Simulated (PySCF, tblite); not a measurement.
# C₄H₉AsOSi: geometry, infrared bands and NMR shifts

Wanted: the infrared bands and NMR shifts of C₄H₉AsOSi (`C=C[C@@H](C=O)[SiH2][AsH2]`), by calculation.

Computed with tblite 0.8.0 and PySCF 2.14.0, with density-fitted response routines of our own, on a single molecule in the gas phase. Atoms count from 0, in the outputs and in this text.

## Step 1: Starting geometry

16 atoms, charge 0, multiplicity 1; geometry from: force field or distance geometry start.

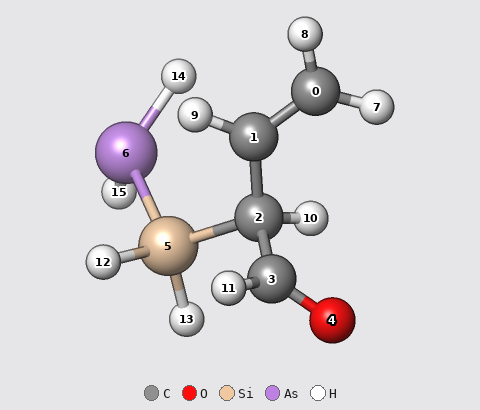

As it starts; carbon grey, oxygen red, silicon light orange, arsenic purple, hydrogen white, atoms numbered.

## Step 2: Relaxing the molecule with GFN2-xTB

Job settings and geometry (Å):

```
{"job": {"kind": "relax", "xc": "GFN2-xTB", "basis": "xTB"}, "charge": 0, "multiplicity": 1}
C     -2.027500     1.358900     0.216700
C     -1.084100     0.557900    -0.239200
C     -0.327200    -0.409000     0.612900
C     -1.060000    -1.716400     0.685900
O     -1.410800    -2.127200     1.805400
Si     1.363400    -0.779300    -0.033700
As     2.617800     1.095600    -0.493100
H     -2.359200     1.400100     1.251300
H     -2.507300     2.019400    -0.485200
H     -0.830700     0.605100    -1.297500
H     -0.285000    -0.006600     1.626300
H     -1.266700    -2.307600    -0.213200
H      1.275000    -1.600600    -1.253400
H      2.072800    -1.544900     1.013600
H      1.848200     2.434100    -0.239200
H      3.973700     1.029400     0.298600
```

Command:

```sh
$ OMP_NUM_THREADS=1 python probes_run.py task.json out
```

The driver reads the jobs from task.json and runs them one after another.

The log of the run:

```text
step      E/eV     max force
  0    -577.32680    3.326
  1    -577.50085    3.737
  2    -577.71024    1.656
  3    -577.99773    1.373
  4    -578.15193    1.488
  5    -578.21299    0.883
  6    -578.25729    0.630
  7    -578.27384    0.689
  8    -578.29298    0.390
  9    -578.30375    0.354
 10    -578.31183    0.262
 11    -578.31803    0.228
 12    -578.32465    0.271
 13    -578.33182    0.386
 14    -578.34067    0.395
 15    -578.35067    0.319
 16    -578.35954    0.270
 17    -578.36599    0.199
 18    -578.37128    0.195
 19    -578.37631    0.163
 20    -578.38033    0.148
 21    -578.38346    0.124
 22    -578.38663    0.152
 23    -578.39101    0.224
 24    -578.39702    0.246
 25    -578.40291    0.171
 26    -578.40671    0.136
 27    -578.40922    0.141
 28    -578.41221    0.142
 29    -578.41629    0.158
 30    -578.42089    0.170
 31    -578.42496    0.185
 32    -578.42860    0.175
 33    -578.43182    0.226
 34    -578.43571    0.196
 35    -578.44045    0.168
 36    -578.44511    0.153
 37    -578.44850    0.162
 38    -578.45309    0.165
 39    -578.45784    0.151
 40    -578.46167    0.214
 41    -578.46359    0.290
 42    -578.46659    0.114
 43    -578.46898    0.139
 44    -578.47130    0.175
 45    -578.47448    0.206
 46    -578.47863    0.228
 47    -578.48365    0.192
 48    -578.48838    0.120
 49    -578.49205    0.123
 50    -578.49491    0.116
 51    -578.49725    0.219
 52    -578.50055    0.213
 53    -578.50483    0.171
 54    -578.51450    0.247
 55    -578.51743    0.182
 56    -578.52148    0.171
 57    -578.53218    0.346
 58    -578.53884    0.240
 59    -578.54242    0.183
 60    -578.54606    0.189
 61    -578.54955    0.157
 62    -578.55837    0.233
 63    -578.56292    0.228
 64    -578.56896    0.151
 65    -578.57178    0.108
 66    -578.57418    0.176
 67    -578.57603    0.157
 68    -578.57840    0.128
 69    -578.58094    0.195
 70    -578.58359    0.315
 71    -578.58685    0.309
 72    -578.59060    0.182
 73    -578.59269    0.111
 74    -578.59429    0.170
 75    -578.59542    0.238
 76    -578.59629    0.103
 77    -578.59687    0.060
 78    -578.59735    0.065
 79    -578.59770    0.077
 80    -578.59847    0.088
 81    -578.59916    0.063
 82    -578.59967    0.046
 83    -578.59991    0.033
 84    -578.60009    0.035
 85    -578.60033    0.035
 86    -578.60066    0.054
 87    -578.60097    0.051
 88    -578.60119    0.034
 89    -578.60133    0.032
 90    -578.60146    0.032
 91    -578.60160    0.037
 92    -578.60174    0.036
 93    -578.60185    0.032
 94    -578.60196    0.026
 95    -578.60208    0.031
 96    -578.60222    0.031
 97    -578.60235    0.029
 98    -578.60249    0.030
 99    -578.60265    0.036
100    -578.60286    0.044
101    -578.60309    0.051
102    -578.60331    0.051
103    -578.60351    0.045
104    -578.60373    0.041
105    -578.60394    0.030
106    -578.60415    0.053
107    -578.60438    0.040
108    -578.60468    0.045
109    -578.60488    0.040
110    -578.60508    0.029
111    -578.60526    0.031
112    -578.60547    0.053
113    -578.60572    0.059
114    -578.60595    0.041
115    -578.60609    0.026
116    -578.60618    0.020
117    -578.60626    0.026
118    -578.60638    0.036
119    -578.60656    0.033
120    -578.60683    0.040
121    -578.60716    0.041
122    -578.60745    0.033
123    -578.60764    0.034
124    -578.60776    0.030
125    -578.60788    0.029
126    -578.60807    0.032
127    -578.60828    0.049
128    -578.60857    0.060
129    -578.60894    0.065
130    -578.60937    0.052
131    -578.60977    0.045
132    -578.61009    0.044
133    -578.61036    0.040
134    -578.61066    0.056
135    -578.61098    0.048
136    -578.61125    0.032
137    -578.61140    0.046
138    -578.61154    0.036
139    -578.61168    0.030
140    -578.61184    0.040
141    -578.61202    0.036
142    -578.61217    0.031
143    -578.61228    0.024
144    -578.61237    0.024
145    -578.61247    0.022
146    -578.61259    0.021
147    -578.61272    0.023
148    -578.61282    0.015
149    -578.61287    0.012
150    -578.61289    0.009
```

Along the way: (not every step is listed)

```
step  energy from step 0 (eV)  largest force (eV/Å)
   0                   0.0000                3.3263
   1                  -0.1740                3.7371
   2                  -0.3834                1.6556
   3                  -0.6709                1.3727
   4                  -0.8251                1.4877
   5                  -0.8862                0.8828
   6                  -0.9305                0.6298
   7                  -0.9470                0.6887
   8                  -0.9662                0.3905
  21                  -1.0567                0.1245
  34                  -1.1089                0.1959
  47                  -1.1568                0.1922
  60                  -1.2193                0.1890
  73                  -1.2659                0.1114
  86                  -1.2739                0.0541
  99                  -1.2758                0.0363
 112                  -1.2787                0.0529
 125                  -1.2811                0.0293
 138                  -1.2847                0.0362
 145                  -1.2857                0.0225
 146                  -1.2858                0.0208
 147                  -1.2859                0.0229
 148                  -1.2860                0.0148
 149                  -1.2861                0.0119
 150                  -1.2861                0.0094
```

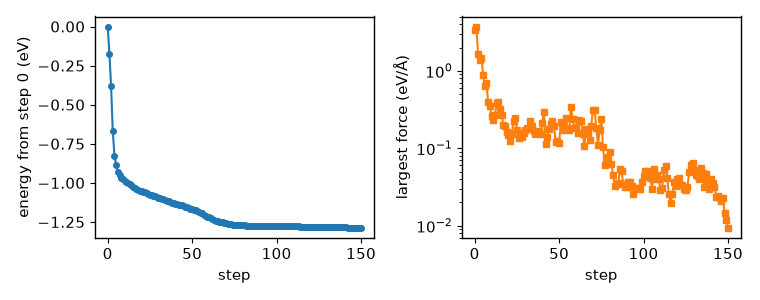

Energy and force, step by step.

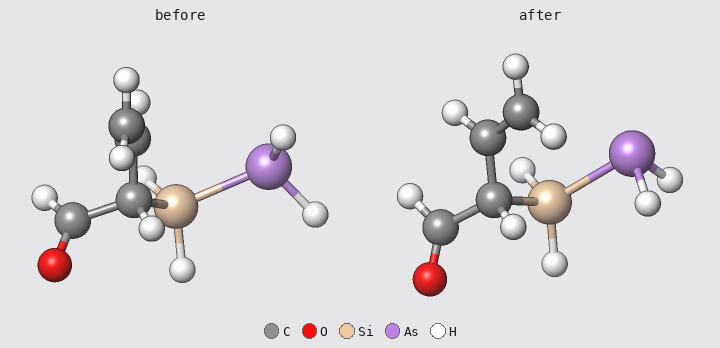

The geometry before (left) and after (right).

Distances of close pairs at the start and the end, largest changes first:

```csv
bond,before (Å),after (Å),change (Å)
C2–Si5,1.848,1.952,+0.105
As6–H15,1.572,1.498,-0.074
As6–H14,1.565,1.500,-0.065
C3–O4,1.243,1.205,-0.038
C2–C3,1.501,1.467,-0.033
Si5–As6,2.302,2.324,+0.022
C1–C2,1.495,1.478,-0.017
C3–H11,1.096,1.110,+0.015
```

The end geometry stands in the next job.

## Step 3: Vibrational analysis with GFN2-xTB

Job settings and geometry (Å):

```
{"job": {"kind": "ir", "xc": "GFN2-xTB", "basis": "xTB"}, "charge": 0, "multiplicity": 1}
C     -1.467442     1.617643    -0.174246
C     -1.315137     0.306487    -0.287960
C     -0.547915    -0.523340     0.664327
C     -0.959827    -1.928915     0.754639
O     -0.802005    -2.644164     1.711600
Si     1.293702    -0.593860     0.020714
As     1.896398     1.635485    -0.240877
H     -1.075772     2.160070     0.675871
H     -2.026598     2.192443    -0.891897
H     -1.736832    -0.221077    -1.134557
H     -0.500179    -0.071330     1.657633
H     -1.404635    -2.326445    -0.181705
H      1.274631    -1.298570    -1.272340
H      2.044183    -1.436212     0.959468
H      1.967522     1.855828     1.241070
H      3.352308     1.284901    -0.245667
```

The log of the run:

```text
mode    cm-1     km/mol
  1      34.0      2.32
  2      86.6      6.53
  3      99.7      1.65
  4     111.8      0.24
  5     124.5      1.24
  6     216.9      4.27
  7     227.3      3.32
  8     235.5      3.60
  9     373.0     15.65
 10     392.0     27.29
 11     450.3      1.00
 12     521.2     35.48
 13     558.3      3.62
 14     575.9     54.94
 15     622.0     77.98
 16     643.6     88.85
 17     697.8    106.47
 18     713.1    108.00
 19     790.6    249.56
 20     867.5     18.56
 21     911.2     15.00
 22     947.2     17.07
 23    1001.5      9.89
 24    1005.6    134.49
 25    1046.5    171.13
 26    1128.2     95.33
 27    1160.0     14.42
 28    1223.8      1.60
 29    1300.2      6.29
 30    1394.5     13.07
 31    1410.7     13.88
 32    1683.2     44.19
 33    1746.6    510.50
 34    1926.4    567.54
 35    1948.4    567.31
 36    2182.1    340.51
 37    2224.3    247.89
 38    2724.8    142.62
 39    2951.5     29.78
 40    3043.7      2.50
 41    3051.7     64.60
 42    3124.6     26.37
```

Which atoms move in the most intense modes:

```csv
cm⁻¹,km/mol,atoms
791,249.6,"H12 50 %, H13 45 %"
1046,171.1,"H10 52 %, C2 27 %"
1747,510.5,"C3 60 %, O4 38 %"
1926,567.5,H14 98 %
1948,567.3,H15 98 %
2182,340.5,H12 95 %
2224,247.9,H13 95 %
2725,142.6,H11 94 %
```

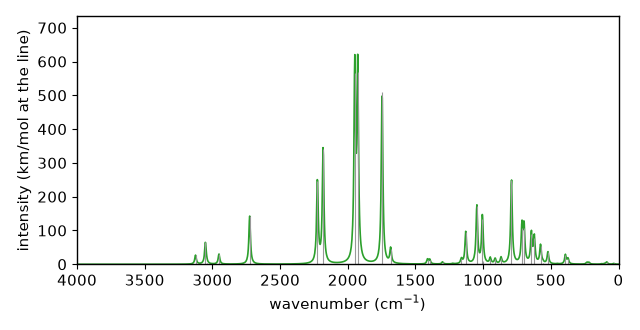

The infrared spectrum from these modes, unscaled. Lines are broadened to a width of 14 cm⁻¹ (Lorentzian).

## Step 4: Nuclear shieldings: PBE0/pcSseg-1

Same as in step 3 but for these lines:

```diff
@@ -1,2 +1,2 @@
-{"job": {"kind": "ir", "xc": "GFN2-xTB", "basis": "xTB"}, "charge": 0, "multiplicity": 1}
+{"job": {"kind": "nmr", "xc": "PBE0", "basis": "pcSseg-1"}, "charge": 0, "multiplicity": 1}
 C     -1.467442     1.617643    -0.174246
```

With the program's defaults for keys left out, this is: GIAO PBE0/pcSseg-1 NMR shielding, non-relativistic, gas phase.

The log of the run:

```text
coarse grid: 61896 points
cycle   1  E = -2757.3161938474  dE =  1.026e-02  |g| = 1.029e+00  |ddm| = 3.712e+00
cycle   2  E = -2756.8936147810  dE =  4.226e-01  |g| = 1.714e+00  |ddm| = 2.748e+00
cycle   3  E = -2757.4346061163  dE = -5.410e-01  |g| = 3.681e-01  |ddm| = 2.369e+00
cycle   4  E = -2757.4584580928  dE = -2.385e-02  |g| = 8.457e-02  |ddm| = 3.486e-01
cycle   5  E = -2757.4596671464  dE = -1.209e-03  |g| = 2.924e-02  |ddm| = 1.012e-01
cycle   6  E = -2757.4598649363  dE = -1.978e-04  |g| = 1.030e-02  |ddm| = 3.287e-02
cycle   7  E = -2757.4598900651  dE = -2.513e-05  |g| = 2.716e-03  |ddm| = 1.019e-02
cycle   8  E = -2757.4598917511  dE = -1.686e-06  |g| = 7.253e-04  |ddm| = 3.309e-03
final grid: 129392 points
cycle   9  E = -2757.4599136686  dE =  1.311e-07  |g| = 1.294e-03  |ddm| = 3.109e-03
cycle  10  E = -2757.4599127143  dE =  9.543e-07  |g| = 2.594e-03  |ddm| = 3.046e-03
cycle  11  E = -2757.4599139840  dE = -1.270e-06  |g| = 2.075e-04  |ddm| = 2.139e-03
cycle  12  E = -2757.4599139930  dE = -8.938e-09  |g| = 1.351e-05  |ddm| = 2.129e-04
cycle  13  E = -2757.4599139930  dE = -3.547e-11  |g| = 5.756e-06  |ddm| = 2.479e-05
converged SCF energy = -2757.4599139930

GIAO shielding tensors (ppm)
atom      isotropic    diamagn.    paramagn.     s11        s22        s33       span
  0 C       63.478     254.252    -190.774    -46.269     73.592    163.112    209.381
  1 C       48.123     258.546    -210.423    -66.706     50.217    160.857    227.563
  2 C      129.972     256.513    -126.541    109.631    128.267    152.018     42.388
  3 C      -15.046     248.679    -263.726   -110.401    -18.639     83.901    194.302
  4 O     -334.317     395.493    -729.810   -931.591   -418.829    347.469   1279.059
  5 Si     384.218     880.708    -496.489    312.502    404.923    435.230    122.727
  6 As    2022.680    2878.812    -856.133   1884.084   1998.769   2185.185    301.101
  7 H       26.495      32.385      -5.891     21.659     26.324     31.501      9.842
  8 H       26.141      29.634      -3.493     23.133     25.808     29.482      6.349
  9 H       25.289      32.373      -7.084     22.471     26.485     26.911      4.440
 10 H       28.419      33.741      -5.322     25.734     27.969     31.555      5.820
 11 H       21.744      28.703      -6.959     19.436     20.549     25.249      5.813
 12 H       27.482      29.516      -2.034     23.817     25.649     32.981      9.163
 13 H       27.155      29.856      -2.701     22.840     25.390     33.235     10.395
 14 H       30.146      30.442      -0.296     22.451     25.094     42.892     20.441
 15 H       30.088      28.968       1.119     22.761     23.788     43.713     20.952
```

Run time: 67 s. Hardware: 1 thread of Arm Neoverse N1, shared host; peak memory 0.81 GiB.

The references, computed at this level on geometries of the same kind, shield at (ppm): 1H TMS 31.72, 13C TMS 186.9, 29Si TMS 349.2, 17O H2O 336.1, 75As AsH3 1989. Their shielding less the atom's gives the shift. The references are single molecules in the gas phase, so shifts against H2O, NH3, PH3, H3PO4 or CFCl3 are not on the usual liquid scales and can be off by tens of ppm. Shifts against hydride references such as AlH4− lie on their own scale. Atoms listed in one row are averaged.

```csv
atoms,environment,σ (ppm),δ (ppm)
C3,aldehyde carbonyl carbon,-15.0,202.0
C1,alkene CH,48.1,138.8
C0,terminal =CH2 carbon,63.5,123.4
C2,"sp3 CH bonded to Si, α to a carbonyl",130.0,57.0
H11,hydrogen on an aldehyde carbonyl carbon,21.74,9.97
H9,hydrogen on an alkene CH,25.29,6.43
H8,hydrogen on a terminal =CH2 carbon,26.14,5.58
H7,hydrogen on a terminal =CH2 carbon,26.49,5.22
H13,"hydrogen on a silicon bonded to C, As",27.15,4.56
H12,"hydrogen on a silicon bonded to C, As",27.48,4.23
H10,"hydrogen on an sp3 CH bonded to Si, α to a carbonyl",28.42,3.30
"H14, H15",hydrogen on an arsenic bonded to Si,30.12,1.60
O4,aldehyde oxygen,-334.3,670.4
Si5,"silicon bonded to C, As, 2 H",384.2,-35.1
As6,"arsenic bonded to Si, 2 H",2023,-34
```

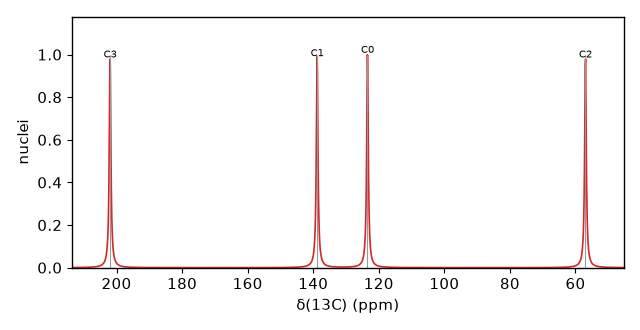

13C lines at the computed shifts, without couplings. Lines are broadened to a width of 0.58 ppm (Lorentzian).

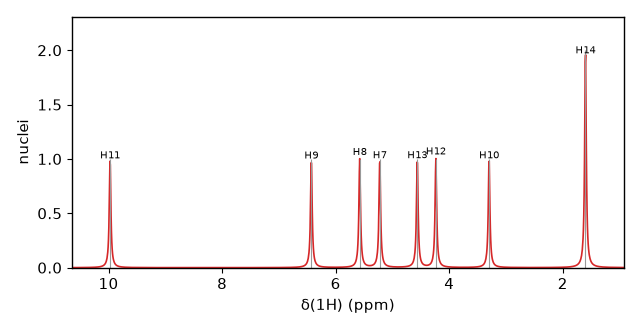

1H lines at the computed shifts, without couplings. Lines are broadened to a width of 0.03 ppm (Lorentzian).

Charges from the same density, by scheme (e):

```
atoms  Mulliken    IAO  Hirshfeld  ESP fit
   C0     -0.13  -0.32      -0.10    -0.63
   C1     -0.19  -0.14      -0.04     0.03
   C2     -0.55  -0.41      -0.11    -0.32
   C3      0.30   0.26       0.12     0.48
   O4     -0.36  -0.40      -0.24    -0.47
  Si5      0.59   0.55       0.28     0.31
  As6     -0.34  -0.02       0.06    -0.15
```

Mulliken charges:

C0 -0.13; C1 -0.19; C2 -0.55; C3 0.30; O4 -0.36; Si5 0.59; As6 -0.34; H7 0.12; H8 0.12; H9 0.11; H10 0.17; H11 0.07; H12 -0.04; H13 -0.03; H14 0.07; H15 0.08

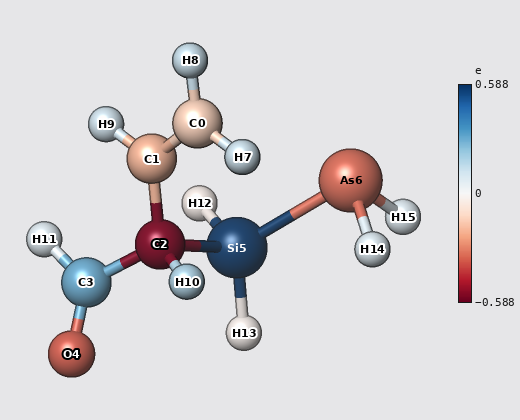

Mulliken charges, as colours on the atoms.

Mayer bond orders: C0–C1 1.96, C1–C2 0.98, C2–C3 1.00, C3–O4 1.99, C2–Si5 0.78, Si5–As6 0.95.

## Step 5: Outcome

```
                                                              quantity                                               value
                             strongest single infrared mode (GFN2-xTB)                               1926 cm⁻¹, 568 km/mol
                                          zero-point energy (GFN2-xTB)                                       67.9 kcal/mol
                                13C shifts against TMS (PBE0/pcSseg-1)                       202.0, 138.8, 123.4, 57.0 ppm
1H shifts against TMS (PBE0/pcSseg-1, means over atoms taken as alike)  9.97, 6.43, 5.58, 5.22, 4.56, 4.23, 3.30, 1.60 ppm
                                17O shifts against H2O (PBE0/pcSseg-1)                                           670.4 ppm
                               29Si shifts against TMS (PBE0/pcSseg-1)                                           -35.1 ppm
                              75As shifts against AsH3 (PBE0/pcSseg-1)                                             -34 ppm
```

What this shows: Relaxing lowered the energy by 1.286 eV in 150 steps; the close pair that moved most is C2–Si5, from 1.848 to 1.952 Å. All 42 modes are real, so the xTB geometry is a minimum. The strongest single mode, at 1926 cm⁻¹, moves mainly H14. GFN2-xTB is a fitted tight-binding method: band positions and strengths are rough. Its intensities can rank the bands wrongly. C3 (aldehyde carbonyl carbon) lies farthest downfield among carbon, at 202.0 ppm; low-lying n→π* states of the double bond to the heteroatom give a large paramagnetic term (-264 ppm). H11 (hydrogen on an aldehyde carbonyl carbon) lies farthest downfield among hydrogen, at 9.97 ppm; the C=O anisotropy and electron withdrawal place aldehyde protons far downfield. At PBE0/pcSseg-1: The widest tensor belongs to O4: span 1279 ppm, with a paramagnetic part of -730 ppm. Spin-orbit coupling is left out, which matters for shieldings and couplings at and beside the heavy atoms.
